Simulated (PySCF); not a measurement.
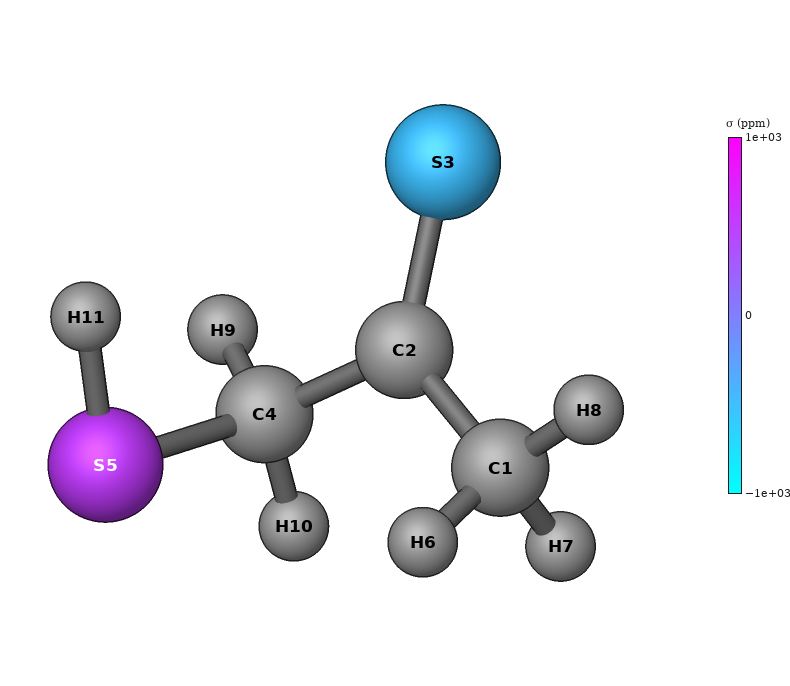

Atoms are coloured by their isotropic NMR shieldings (S only, the others grey). Computed geometry: PBE0-D3(BJ)/def2-SVP optimisation. No frequency run is at hand to confirm it as a minimum. Level of theory: GIAO PBE0/pcSseg-1 NMR shielding, non-relativistic, gas phase (PySCF 2.14.0).

Give the isotropic NMR shieldings of the S atoms atom by atom.

```tsv
atom	σ (ppm)
S3	−503.0
S5	525.6
```

The PBE0/pcSseg-1 NMR shielding run behind this (11 atoms in its input) took 11 s of wall time on one thread (processor not recorded).
